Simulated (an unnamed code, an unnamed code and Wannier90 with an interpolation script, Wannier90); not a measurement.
## G0W0 band structure of MgO (Fm-3m)

Aim: the G0W0 bands of MgO (Fm-3m) along the symmetry lines, with the gap off the mesh.

Program: the unnamed code. Level of theory: LDA, Wannier functions and G0W0, plane waves, PAW. Results are calculated unless marked as measured.

The database entry behind the starting cell lists a temperature of 1305 K, so it need not match the best structure at ambient conditions.

### 1. The structure

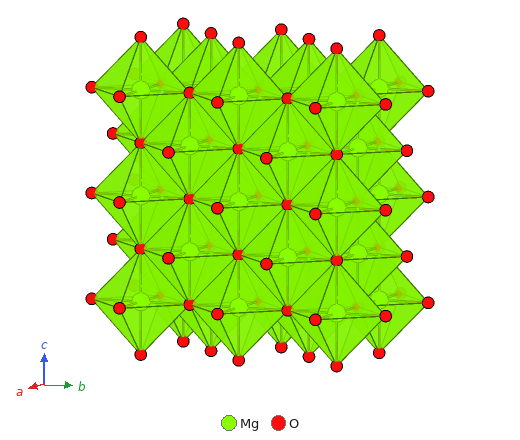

Start, viewed slightly off an axis; magnesium green, oxygen red. 1×2×2 cells are drawn. This picture shows the conventional cell, with its axes. Some periodic images of atoms are drawn too.

Structure file:

```cif
data_structure
_symmetry_space_group_name_H-M 'P 1'
_symmetry_Int_Tables_number 1
_cell_length_a 3.0196
_cell_length_b 3.0196
_cell_length_c 3.0196
_cell_angle_alpha 60.000
_cell_angle_beta 60.000
_cell_angle_gamma 60.000
_cell_volume 19.47
loop_
_atom_site_label
_atom_site_type_symbol
_atom_site_fract_x
_atom_site_fract_y
_atom_site_fract_z
_atom_site_occupancy
Mg1 Mg 0.00000 0.00000 0.00000 1
O2 O 0.50000 0.50000 0.50000 1
```

The cell and positions come from the Crystallography Open Database and are kept as given unless a step says otherwise. The default PAW set here is soft_2. Its files were made with PBE.

### 2. LDA bands

Levels along a band path, at the cheap level, show where the edges lie and whether the meshes to come will hold them.

This step: DFT, LDA, plane waves, PAW.

input.yaml reads:

```yaml
crystal:
  lattice:
    - [0.0, 2.13515, 2.13515]
    - [2.13515, 0.0, 2.13515]
    - [2.13515, 2.13515, 0.0]
  atoms:
    - { symbol: Mg, position: [0.0, 0.0, 0.0] }
    - { symbol: O, position: [0.5, 0.5, 0.5] }
kpoints:
  mp_grid: { grid: [10, 10, 10] }
  band_path:
    path:
      - [[0.0, 0.0, 0.0], [0.5, 0.0, 0.5], [0.625, 0.25, 0.625]]
      - [[0.375, 0.375, 0.75], [0.0, 0.0, 0.0], [0.5, 0.5, 0.5], [0.5, 0.25, 0.75], [0.5, 0.0, 0.5]]
    npoints: 10
hamiltonian:
  xc: lda
scf:
  occupations: { method: fermi_dirac, width: 0.02 }
  n_extra_bands: 30
output:
  eigenvalues: true
  fatbands: true
  write_density: true
  write_potential: true
  elf: true
  volumetric_format: npy
```

The run is started by

```sh
$ dft run input.yaml --threads 12 --pin off --max-ram 22118MiB --backend cpu --events-out ev --progress --plain --runs-dir out
```

Numbers of over 12 decimals in the logs are rounded to 6 here.

What it wrote:

```text
scf.n_extra_bands = 30 over 8 filled bands (N_el = 16.0): the run solves 38 bands
Engine: dft, aarch64-unknown-linux-gnu
Pseudopotentials: kind: paw
Pseudopotential: Mg, paw, valence charge 10, recommended cutoff 420 eV (normal), Mg.paw
Pseudopotential: O, paw, valence charge 6, recommended cutoff 420 eV (normal), O.paw
Functional definition: SPW92
  exchange = slater_x
  correlation = pw_c
Crystal: 2 atoms, lattice volume = 19.468 Å³
Basis set: ecut = 420 eV, 339 PW (Γ)
Bands: 38, of which v1, the nominal top of the filled ones, is band 8 counted from 1 (7 counted from 0)
Symmetry: 48 space group operations
Space group: Fm-3m (ITA 225), of the structure as read, at distance tolerance 2.7e-5 Å
k-points: 47 of 1000
Non-local potential: Mg, projectors of the file, l = 0: 3, l = 1: 2, l = 2: 1
Non-local potential: O, projectors of the file, l = 0: 2, l = 1: 2, l = 2: 1
PAW form: soft (Blöchl's): semilocal exchange-correlation on the pseudo side does not see the compensation charge
PAW frozen core: Mg, regenerated for the run's functional, and the local potential with it (the file was generated under x = pbe(κ = 0.804, μ = 0.219515), c = pbe(β = 0.066725))
PAW frozen core: O, regenerated for the run's functional, and the local potential with it (the file was generated under x = pbe(κ = 0.804, μ = 0.219515), c = pbe(β = 0.066725))
PAW one-centre angular grid: Mg, 110 points (default); XC on 64 Gauss nodes
PAW one-centre angular grid: O, 110 points (default); XC on 64 Gauss nodes
Initial density: superposition of atomic densities (neutral atoms: chi_scale 0, normalization atom), corrected by the library's trained network
Initial wavefunctions: pseudopotential atomic-orbital guess
Functional: x = slater, c = lda
SCF iter   1: F=—  HF=-2460.024840 eV  |F-HF|=—  |Δ(HF+E_count)|=         —  Δρ=1.64e-2  dr2=4.21e-2  ethr=1.77e-3  ⟨swp⟩=6.2  Hψ=6792  notcnv=0  defer=889
preconditioner: auto → none  [insulator: Δε(μ)=4.114 eV  Ē_g=46.721 eV  σ=0.020 eV  W_gap=1.00  n_scr=8 (ndim 8)  ℏωp=23.8 eV  f_vac=0.000  D(μ)=0.00/eV (n_scr^D=0)  ε∞_Penn≈1.3]
SCF iter   2: F=—  HF=-2460.010972 eV  |F-HF|=—  |Δ(HF+E_count)|=   1.39e-2  Δρ=6.67e-3  dr2=8.60e-3  ethr=2.63e-4  ⟨swp⟩=2.0  Hψ=2338  notcnv=0  defer=1075
SCF iter   3: F=—  HF=-2460.008277 eV  |F-HF|=—  |Δ(HF+E_count)|=   2.70e-3  Δρ=8.04e-4  dr2=6.58e-5  ethr=5.37e-5  ⟨swp⟩=2.3  Hψ=1022  notcnv=0  defer=1138
SCF iter   4: F=—  HF=-2460.008254 eV  |F-HF|=—  |Δ(HF+E_count)|=   2.33e-5  Δρ=1.29e-4  dr2=3.63e-6  ethr=4.11e-7  ⟨swp⟩=2.1  Hψ=828  notcnv=0  defer=1138
iter 5 did not close the SCF: its close was put off for the readings that it lacked (scf_convergence_deferred on its scf_iter line)
SCF iter   5: F=-2460.008253 eV  HF=-2460.008253 eV  |F-HF|=6.33e-9  |Δ(HF+E_count)|=   8.83e-7  Δρ=1.18e-5  dr2=9.06e-9  ethr=2.27e-8  ⟨swp⟩=1.7  Hψ=709  notcnv=0  defer=1138
SCF iter   6: F=-2460.008253 eV  HF=-2460.008253 eV  |F-HF|=7.39e-10  |Δ(HF+E_count)|=   1.23e-8  Δρ=2.57e-6  dr2=8.37e-10  ethr=5.66e-11  ⟨swp⟩=8.2  Hψ=10351  notcnv=0
SCF 1 converged in 6 iterations: F = -2460.008253 eV  dr2 = 8.37e-10
[...]
NSCF: frozen V_eff on 62 k-points
SCF converged after 6 iterations
Free energy (F): -2460.008253 eV
Harris-Foulkes:  -2460.008253 eV  (|F-HF|=7.39e-10)
Internal energy: -2460.008253 eV  (E = F + TS)
E sigma→0 (E₀):  -2460.008253 eV
Fermi energy:    9.407195 eV
--- Per-component energies (eV) ---
  E_band       = -304.065111
  E_kinetic    = 253.436605
  E_local      = -1627.092909  (includes V_loc(G=0)·N_el)
  E_nonlocal   = 145.436628
  E_hartree    = 561.059124
  E_xc         = -103.221719
  E_vxc        = -133.213461  (∫ρ·V_xc dr)
  E_paw        = -418.093473  (= ΣΔE_a)
  E_vpaw       = -64.752099  (= ΣTr[D̂ρ^β])
  E_aug_tail   = 0.002505  (compensation charges beyond the density's cutoff)
  E_ewald      = -1271.782415
  E_core_change = 0.247401  (= ΣΔE_core)
  E_smearing   = -0.000000  (= −TS)
  E_closure    = 0.000000  (closes the sum)
  Σ components = -2460.008253   (vs F -2460.008253, Δ=0.00e0)
--- Band table (eV; the first three rows and the last of 47) ---
  k-point 0: bands = [... 4 lower, -9.5332, 7.2614, 7.2614, 7.2614, 11.5271, 22.5799, 22.5799, 22.5799, ... 26 higher]
  k-point 1: bands = [... 4 lower, -9.4278, 6.6075, 7.1958, 7.1958, 12.1569, 21.3609, 22.8012, 22.8012, ... 26 higher]
  k-point 2: bands = [... 4 lower, -9.1383, 5.3133, 7.0343, 7.0343, 13.3398, 19.8521, 23.2212, 23.2212, ... 26 higher]
  k-point 46: bands = [... 4 lower, -7.9826, 4.0308, 4.8129, 5.5686, 17.8672, 18.3461, 18.9252, 22.3790, ... 26 higher]
```

Elapsed: 1.1 s, on 12 threads of Arm Neoverse N1, shared host; peak memory 0.31 GiB; 6.1 s of CPU time.

Reading the cycles: dr2 is the Hartree energy of the density residual (eV), the measure of convergence; HF is the Harris–Foulkes estimate of the energy, which meets the free energy F at convergence.

This step gave:

| Quantity | Value |
| --- | --- |
| filled bands | 8 |
| gap | 4.266 eV |
| valence top at | Γ |
| conduction bottom at | Γ |
| least direct gap | 4.266 eV |

The gap is direct, at Γ.

Electronic bands along the path, in eV, zero at the top of the highest nominally filled band; v1 is the highest filled band, c1 the lowest empty one:

| point | v4 | v3 | v2 | v1 | c1 | c2 | c3 | c4 |
| --- | --- | --- | --- | --- | --- | --- | --- | --- |
| Γ | -16.79 | 0.00 | 0.00 | 0.00 | 4.27 | 15.32 | 15.32 | 15.32 |
| X | -15.30 | -3.95 | -1.31 | -1.31 | 8.88 | 9.27 | 12.47 | 18.02 |
| U | -15.27 | -3.38 | -2.64 | -1.10 | 9.69 | 11.05 | 11.97 | 17.24 |
| jump to K | -15.27 | -3.38 | -2.64 | -1.10 | 9.69 | 11.05 | 11.97 | 17.24 |
| Γ | -16.79 | 0.00 | 0.00 | 0.00 | 4.27 | 15.32 | 15.32 | 15.32 |
| L | -15.52 | -4.51 | -0.62 | -0.62 | 7.49 | 11.94 | 15.60 | 15.60 |
| W | -15.24 | -2.86 | -2.86 | -1.73 | 11.18 | 11.18 | 11.39 | 14.73 |
| X | -15.30 | -3.95 | -1.31 | -1.31 | 8.88 | 9.27 | 12.47 | 18.02 |

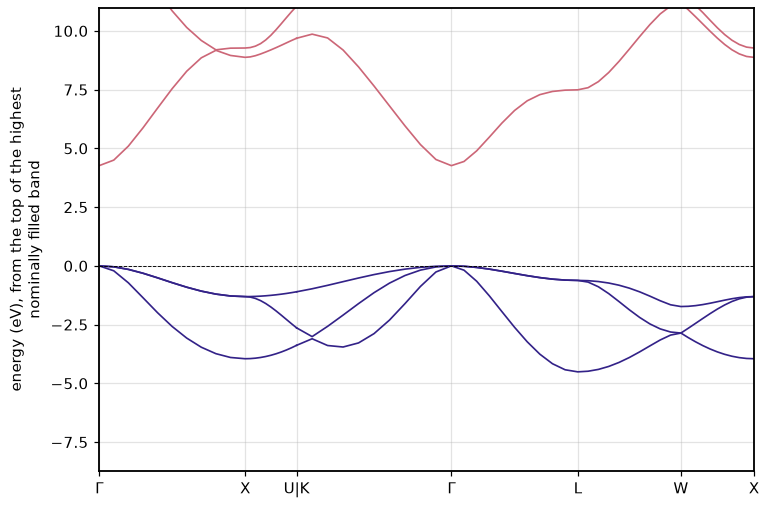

Electronic bands along the path; lines of filled and empty bands in two colours.

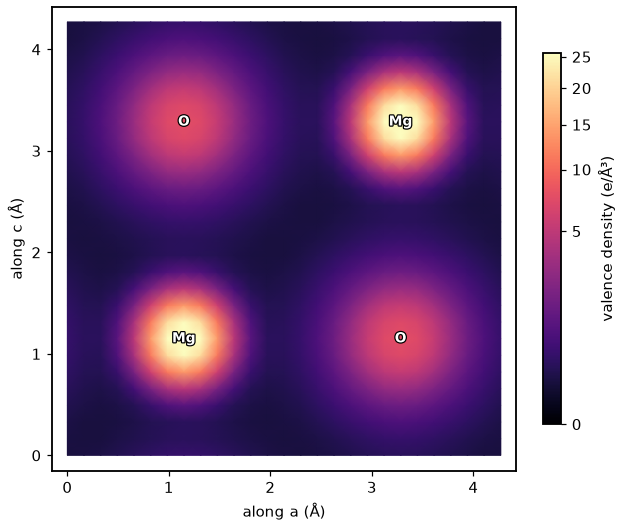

Valence density in the ac plane of the conventional cell at fractional y = 0.000, with atoms of Mg and O within 0.2 Å of it. It is the smooth field of the valence electrons, not physical close to the nuclei. The map starts off the cell's origin, so that atoms lie inside it. The colour scale is stretched toward low values.

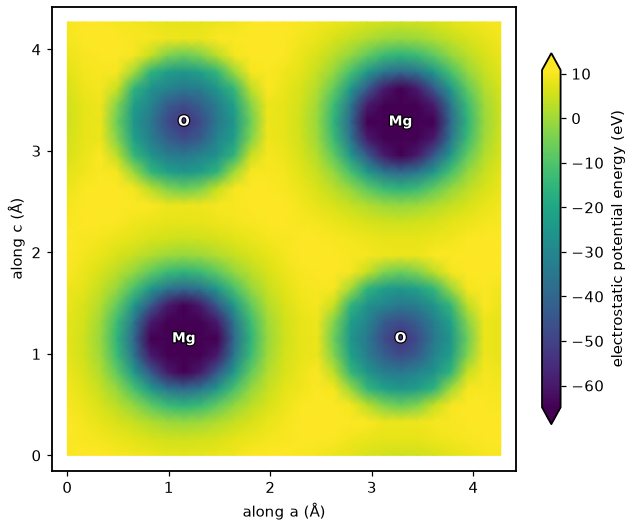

Electrostatic potential energy in the ac plane of the conventional cell at fractional y = 0.000, with atoms of Mg and O within 0.2 Å of it. With pseudopotentials it is smooth inside the atoms' cores, unlike the true potential. The map starts off the cell's origin, so that atoms lie inside it.

### 3. Overlaps and projections on 10×10×10

This step: overlaps and projections of LDA states for Wannier90, plane waves, PAW.

input.yaml, the sections that differ from step 2:

```yaml
kpoints:
  mp_grid: { grid: [10, 10, 10] }
scf:
  occupations: { method: fixed }
  n_extra_bands: 30
output:
  wannier:
    kmesh: [10, 10, 10]
    projections: [{ species: Mg, l: s, shell: 3 }, { species: O, l: p, shell: 2 }]
    minimise: false
    seedname: w
    disentanglement: { window: [2.6, 20.75], frozen_window: [2.6, 12.03] }
# crystal, hamiltonian: as in step 2
```

What it wrote:

```text
[...]
Crystal: 2 atoms, lattice volume = 19.468 Å³
Basis set: ecut = 420 eV, 339 PW (Γ)
Bands: 38, of which v1, the nominal top of the filled ones, is band 8 counted from 1 (7 counted from 0)
Symmetry: 48 space group operations
[...]
k-points: 47 of 1000
[...]
--- Band table (eV; the first three rows and the last of 47) ---
  k-point 0: bands = [... 4 lower, -9.5332, 7.2614, 7.2614, 7.2614, 11.5271, 22.5799, 22.5799, 22.5799, ... 26 higher]
  k-point 1: bands = [... 4 lower, -9.4278, 6.6075, 7.1958, 7.1958, 12.1569, 21.3609, 22.8012, 22.8012, ... 26 higher]
  k-point 2: bands = [... 4 lower, -9.1383, 5.3133, 7.0343, 7.0343, 13.3398, 19.8521, 23.2212, 23.2212, ... 26 higher]
  k-point 46: bands = [... 4 lower, -7.9826, 4.0309, 4.8129, 5.5686, 17.8672, 18.3461, 18.9252, 22.3790, ... 26 higher]
[key lines of the parts left out:]
SCF converged after 6 iterations
Free energy (F): -2460.008253 eV
Fermi energy:    7.261394 eV
```

It took 2.4 s on 12 threads; peak memory 0.61 GiB.

(Part 1 of 3 ends here.)

[Paths, hosts, dates, memory and timing lines, banners, echoed tables and standing remarks are left out of the program output.]

[Logs are printed without paths, hosts, clocks, repeated set-up lines and the standing remarks that a program may print on its own settings, such as how far it seeks lower states.]

[Runs of the session that timed out or met a known fault of the program may be left out.]

[Hosts, paths, dates, database ids (printed as entryN), source tags and the programs' standing remarks are cut or masked in the printed files.]
